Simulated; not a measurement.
# Photoemission of amorphous ZrO2, part 7 of 7

Aim: make a small model of amorphous ZrO2 and see how disorder spreads its core levels and valence spectrum.

DFT, PBEsol, plane-wave PAW, default files, scalar-relativistic.

So far. Step 7 (Valence states): The largest force component on a free atom is 0.017 eV/Å, so the atoms are at rest for these settings too.

## Step 8: Core levels by total-energy differences

XPS shifts tell sites apart. Each chosen atom gets a core hole in a self-consistent pass of its own.

The input, input.yaml:

```yaml
crystal:
  lattice:
    - [8.1976756588, 0.0, 0.0]
    - [0.0, 8.1976756588, 0.0]
    - [0.0, 0.0, 8.1976756588]
  atoms:
    - { symbol: Zr_h, position: [0.3113031813, 0.3058336097, 0.5035188731] }
    - { symbol: Zr_h, position: [0.3730545093, 0.8000729879, 0.5645092744] }
    - { symbol: Zr_h, position: [1.004148251, 0.4027429337, 0.9827529652] }
    - { symbol: Zr, position: [0.6283896, 0.8529537294, 0.877895611] }
    - { symbol: Zr, position: [0.8473780011, 0.7591496313, 0.550399292] }
    - { symbol: Zr, position: [0.5961454815, 0.9657002568, 0.2996136314] }
    - { symbol: Zr, position: [0.4547384561, 0.4960483048, 0.7966291301] }
    - { symbol: Zr, position: [0.7090738685, 0.4269826251, 0.3718208703] }
    - { symbol: Zr, position: [0.3536845932, 0.1467194922, 0.937346648] }
    - { symbol: Zr, position: [0.7418413914, 0.1589236521, 0.6625216067] }
    - { symbol: Zr, position: [0.1030602914, 0.7876879047, -0.1504440007] }
    - { symbol: Zr, position: [0.3514219792, 0.5718575383, 0.1589105556] }
    - { symbol: Zr, position: [0.906532393, 0.7178698971, 0.1725635601] }
    - { symbol: Zr, position: [0.1645696444, 0.0359439173, 0.2715467165] }
    - { symbol: O_h, position: [0.1194787345, 0.7965761098, 0.6065400039] }
    - { symbol: O_h, position: [0.4490057235, 0.3613631491, 1.0066663339] }
    - { symbol: O_h, position: [0.1125916965, 0.5693465959, 0.1986752823] }
    - { symbol: O, position: [0.7326370636, -0.0965884191, 0.0983088011] }
    - { symbol: O, position: [0.2156757505, 0.5657571147, 0.906941443] }
    - { symbol: O, position: [0.578748444, 0.341407509, 0.6232013701] }
    - { symbol: O, position: [0.1403624692, 0.2079255488, 1.0654446335] }
    - { symbol: O, position: [1.0940269976, -0.1140879236, 0.0714658311] }
    - { symbol: O, position: [0.4084622312, 0.0385186604, 0.1529042247] }
    - { symbol: O, position: [0.3502700984, 0.8965448585, 0.8123746118] }
    - { symbol: O, position: [0.7229213, 0.1773675214, 0.3878457319] }
    - { symbol: O, position: [0.8576604808, 0.9143406807, 0.757202654] }
    - { symbol: O, position: [0.3260391871, 0.5555324371, 0.5882650204] }
    - { symbol: O, position: [0.8682491201, 0.5198444474, 0.5298600427] }
    - { symbol: O, position: [0.6288092512, 0.9302875188, 0.5477820716] }
    - { symbol: O, position: [0.2804090268, 0.2803142399, 0.7433335123] }
    - { symbol: O, position: [0.7077578971, 0.7037319154, 0.3378377684] }
    - { symbol: O, position: [0.5112834674, 0.6667255625, 0.9943298431] }
    - { symbol: O, position: [-0.034235035, 0.8867167444, 0.3575126699] }
    - { symbol: O, position: [-0.1066664682, 0.2826252285, 0.8066455377] }
    - { symbol: O, position: [1.1114782468, 0.2396778296, 0.390323784] }
    - { symbol: O, position: [0.3903085656, 0.7707583421, 0.3171572003] }
    - { symbol: O, position: [0.3515270929, 0.0512071914, 0.4568334789] }
    - { symbol: O, position: [0.5912184171, 0.0971820973, 0.8453986056] }
    - { symbol: O, position: [0.4566683237, 0.4192034391, 0.3244586906] }
    - { symbol: O, position: [0.9086608707, 0.6466630707, -0.0750137865] }
    - { symbol: O, position: [0.8297109835, 0.4496950213, 0.1590069038] }
    - { symbol: O, position: [0.6009327213, 0.6784848431, 0.6938348062] }
kpoints:
  mp_grid: { grid: [2, 2, 2] }
scf:
  occupations: { method: fermi_dirac, width: 0.03 }
  n_extra_bands: 29
hamiltonian:
  xc: pbesol
  pseudopotentials: { kind: paw }
output:
  forces: true
  core_levels:
    shells: { Zr_h: "3d", O_h: "1s" }
    counted_from: conduction_bottom
    add_spin: false
```

Run with:

```
$ dft run input.yaml --threads 8 --pin off --max-ram 40960MiB --backend cuda --events-out ev --progress --plain --runs-dir out
```

Numbers of over 12 decimals in the logs are rounded to 6 here.

The program printed:

```text
[...]
Crystal: 42 atoms, lattice volume = 550.899 Å³
Basis set: ecut = 420 eV, 10827 PW (Γ), exchange–correlation on 120×120×120 points (8 copies of the dense FFT grid, shifted against one another)
Bands: 197, of which v1, the nominal top of the filled ones, is band 168 counted from 1 (167 counted from 0)
Symmetry: 1 space group operations
[...]
k-points: 8
[...]
SCF iter   1: F=—  HF=-73570.457113 eV  |F-HF|=—  |Δ(HF+E_count)|=         —  Δρ=1.65e-2  dr2=1.28e0  ethr=1.77e-3  ⟨swp⟩=5.0  Hψ=5818  notcnv=0  defer=34
[...]
SCF iter   6: F=—  HF=-73570.167897 eV  |F-HF|=—  |Δ(HF+E_count)|=   9.58e-4  Δρ=8.01e-5  dr2=4.13e-5  ethr=6.43e-8  ⟨swp⟩=2.0  Hψ=2086  notcnv=0  defer=188
[...]
SCF iter   9: F=—  HF=-73570.168272 eV  |F-HF|=—  |Δ(HF+E_count)|=   2.02e-6  Δρ=7.72e-6  dr2=3.72e-7  ethr=4.64e-10  ⟨swp⟩=2.0  Hψ=2088  notcnv=0  defer=188
[...]
SCF iter  11: F=-73570.168272 eV  HF=-73570.168272 eV  |F-HF|=1.15e-8  |Δ(HF+E_count)|=   5.38e-8  Δρ=1.50e-6  dr2=1.71e-8  ethr=2.98e-11  ⟨swp⟩=4.0  Hψ=4318  notcnv=0
SCF 1 converged in 11 iterations: F = -73570.168272 eV  dr2 = 1.71e-8
[...]
NSCF: frozen V_eff on 8 k-points
the band table was solved once the SCF had ended and its energy, with any forces and stress, was formed, with the checks that follow a solve (6506 applications of the Hamiltonian). They found nothing against the state; the energy, forces and stress were not computed again (output.eigenvalues in the input reference)
[...]
SCF converged after 11 iterations
[...]
--- Core levels from the conduction bottom, as differences alone (as output.core_levels.counted_from types it; a hole's nearest image at 8.2 Å) ---
  the holes have no spin, as output.core_levels.add_spin types it
  atom         alike  shell      binding/eV   shift/eV difference/eV images/eV   SCF
  Zr_h 0           1     3d               –     +0.000       180.527         –    24
  Zr_h 1           1     3d               –     +0.077       180.604         –    25
  Zr_h 2           1     3d               –     +0.194       180.721         –    25
  O_h 14           1     1s               –     +0.000       527.943         –    19
  O_h 15           1     1s               –     +0.071       528.015         –    19
  O_h 16           1     1s               –     +0.018       527.962         –    17
  the dataset of Zr_h with a 3d hole: scattering error 0.000 eV; free atom: scalar-relativistic, large and small components
  the two lines of Zr_h's 3d: 3d3/2 +1.430 eV and 3d5/2 -0.953 eV off its levels, 2 : 3 in strength
  the dataset of O_h with a 1s hole: scattering error 0.001 eV (0.001 eV in the local channel); free atom: scalar-relativistic, large and small components
```

Run time: 9.2 s. Hardware: 1 × NVIDIA GB200 with 8 threads of Arm Neoverse V2, shared host; peak memory 1.6 GiB.

Levels are total-energy differences with one electron taken from the core. The electron stays in the lowest empty state, so these are excitation energies, not binding energies. The hole's nearest image is 8.2 Å away, and the holes carry no spin, so absolute levels are rough.

```csv
atom,region,shell,level (eV),shift (eV),"potential at nucleus, shift (V)",j lines (eV),doubts
Zr1,-,3d,180.53,-0.19,-0.47,181.96 / 179.57,-
Zr2,-,3d,180.60,-0.12,-0.05,182.03 / 179.65,-
Zr3,-,3d,180.72,+0.00,+0.00,182.15 / 179.77,-
O15,-,1s,527.94,-0.02,+0.23,-,-
O16,-,1s,528.01,+0.05,+0.08,-,-
O17,-,1s,527.96,+0.00,+0.00,-,-
```

Levels of p, d and f shells are means over their two j lines, weighted by degeneracy; the splitting comes from the atom's own solve. Shifts count from the last listed atom of each element. With the electron kept in the cell, its attraction to the hole differs by site and enters these shifts. A higher potential at the nucleus binds core electrons more tightly, so that column is a rough initial-state shift.

The intensity has structure finer than the step of the table below, so its rows give means over 0.5 eV, whole bins alone (the curve runs from 178 to 184 eV). Peaks (eV: height): 179.66: 100, 182.04: 66.7.

The Zr 3d lines of the listed atoms alone (other atoms of the cell aren't counted), as Gaussians 0.3 eV wide, no depth weighting. Table of intensity by Zr 3d level; means over each step:

```csv
Zr 3d level (eV),intensity (%)
178.5,0
179.0,0.172
179.5,54.7
180.0,22.0
180.5,0.00219
181.0,0
181.5,1.16
182.0,45.4
182.5,4.69
183.0,0
```

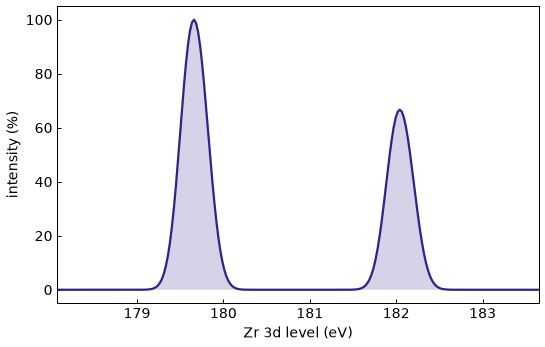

Intensity against Zr 3d level.

The O 1s lines of the listed atoms alone (other atoms of the cell aren't counted), as Gaussians 0.5 eV wide, no depth weighting. The intensity by O 1s level; read off at these points:

```csv
O 1s level (eV),intensity (%)
527.00,0.00332
527.20,0.149
527.40,2.81
527.60,22.0
527.80,72.2
527.97,100.0
528.00,99.2
528.20,57.2
528.40,13.8
528.60,1.41
528.80,0.0601
529.00,0.00107
```

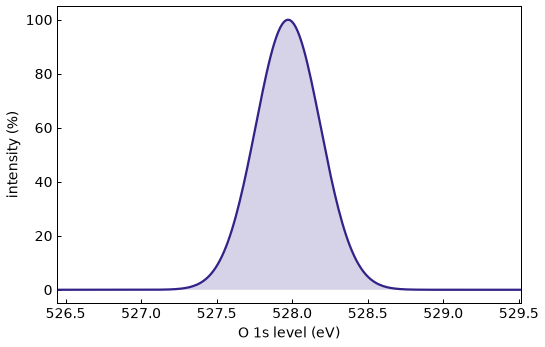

Intensity against O 1s level.

At this level the gap is 3.48 eV on the k-mesh of the self-consistent run, which can miss the band edges.

## Step 9: Summary of results

```
strongest listed peak within 13 eV of the zero, at 1486.7 eV : 3.8 eV binding, mostly Zr 4d
strongest listed peak within 13 eV of the zero, at 21.2 eV   : 1.2 eV binding, mostly O 2p
Zr 4d centre of the filled part                              : -5.44 eV (2.3 states an atom)
spread of the Zr level over the listed sites                 : 0.19 eV
spread of the O level over the listed sites                  : 0.07 eV
```

**Reading.** Over the listed sites the core levels spread as follows: Zr 0.19 eV and O 0.07 eV. Among the sites run, the most bound Zr 3d level is that of Zr3, bonded to 6 O; the least bound, 0.19 eV shallower, that of Zr1, bonded to 6 O. These are excitation energies with the electron kept in the cell, so its attraction to the hole, which differs by site, enters the order. At 21.2 eV the valence spectrum has its highest listed peaks within 10.8 eV at 1.2 eV (O 2p), 1.9 eV (O 2p) and 3.6 eV (O 2p). At 1486.7 eV the valence spectrum has its highest listed peak within 13 eV at 3.8 eV (Zr 4d), and the deeper Zr 4p line at 25.6 eV is higher still (without the spin–orbit splitting that a measurement shows). The shell named is the one with most of the intensity, cross sections included, not always the one with most states there. The spectra rest on a 2×2×2 mesh, so closely spaced maxima can be ripples of the mesh. The dynamics last under a picosecond in a cell of a few dozen atoms, so the model holds more coordination defects than a real glass, and only a few sites got holes.

[Logs are printed without paths, hosts, clocks, repeated set-up lines and the standing remarks that a program may print on its own settings, such as how far it seeks lower states.]

[Hosts, paths, dates, database ids (printed as entryN), source tags and the programs' standing remarks are cut or masked in the printed files.]

[Maps of the electrostatic potential energy from the program leave out the sawtooth potential of an applied field or a dipole correction, so their vacuum need not be flat; work functions include it.]
